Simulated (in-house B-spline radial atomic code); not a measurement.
System: Am⁷⁰⁺ (Z = 95, 25 electrons), configuration [Ne] 3s2 3p5 3d8 (3p1/2: 2, 3p3/2: 3, 3d3/2: 3.2, 3d5/2: 4.8). Theory: Dirac-Hartree-Fock, average of configuration, Fermi nucleus, basis-set limit (computed with an in-house B-spline radial code).

Wanted: the electron density ρ(r) on a logarithmic scale.

The density falls from 5.4×10⁶ electrons/bohr³ at the inner end (r = 0.00021 bohr) to 0.001 at r = 0.479 bohr, a common measure of the size of an atom or ion. The steps in the slope mark the shells; the radial density has its minima at 0.018 and 0.080 bohr.

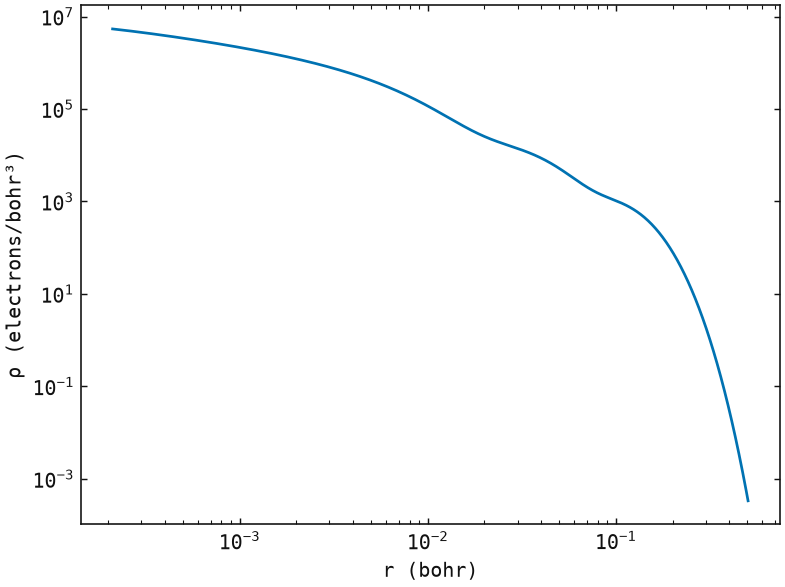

The run behind this needed 0.28 s on one thread (processor not recorded).
